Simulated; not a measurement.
## 1T-SbTeI monolayer: gap against applied field, fitted and tested on a withheld row

System: 1T-SbTeI monolayer, 1 I, 1 Sb and 1 Te in the cell. Cell as run: a = 4.241, b = 4.241, c = 21.746 Å, angles 90.0, 90.0, 120.0°, 3 atoms. From the study “1T-SbTeI monolayer in a perpendicular field”.

Method: plane-wave DFT, PBE-D3(BJ), built-in PAW (set soft_1); response to a field along the normal, atoms held; PAW set soft_1. The program's warnings: xc potential rough in thin density. Semilocal functionals give gaps that are too small, and excitons are not included. The field series itself is without spin-orbit coupling.

The smaller of the gaps on the path and on the k-mesh, counted as 0 under 0.03 eV.

The table, with one value held back:

```csv
applied field (V/Å),gap (eV)
-0.3,1.2753
-0.1,?
0,1.2657
0.1,1.2623
0.5,1.2471
```

Q: What gap should the row at applied field = -0.1 V/Å hold? Fit a suitable law to the other rows.

**Law.** A field shifts band edges to first order where they sit on different layers and to second order through mixing, so the gap is fitted as a parabola in the field. In symbols, E_g = c0 + c1 F + c2 F², with gap in eV.

**Fit.** Least squares on 4 rows gives c0 = 1.26573, c1 = -0.033899 and c2 = -0.0067084.

```csv
applied field (V/Å),computed,fit,computed − fit
-0.3,1.2753,1.27530,0.00000
0,1.2657,1.26573,-0.00003
0.1,1.2623,1.26227,0.00003
0.5,1.2471,1.24710,0.00000
```

The linear term is -0.0339 eV per V/Å and the quadratic one -0.00671 eV per (V/Å)².

**Prediction.** At applied field = -0.1 V/Å the law predicts 1.26905 eV. The computed value is 1.2690 eV, within one unit of its last digit of the prediction. The row lies between fitted rows, so this is an interpolation.

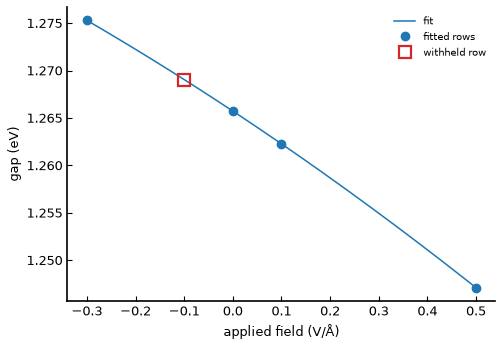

The rows, the fitted law and the withheld row.

Wall times in the study that this comes from, which may hold more runs than are used here (PBE-D3(BJ), SbTeI, 3 atoms, k-mesh 12×12×1, cutoff 420 eV), all on 4 threads of Intel Xeon Platinum 8259CL at 2.50GHz (Skylake/Cascade Lake), shared host:

| run | runs | wall time |
| --- | --- | --- |
| SCF, bands and DOS | 2 | 24 to 29 s each |
| SCF and bands | 3 | 15 to 17 s each |

[Logs are printed without paths, hosts, clocks, repeated set-up lines and the standing remarks that a program may print on its own settings, such as how far it seeks lower states.]

[Hosts, paths, dates, database ids (printed as entryN), source tags and the programs' standing remarks are cut or masked in the printed files.]

[Maps of the electrostatic potential energy from the program leave out the sawtooth potential of an applied field or a dipole correction, so their vacuum need not be flat; planar profiles and work functions include it.]
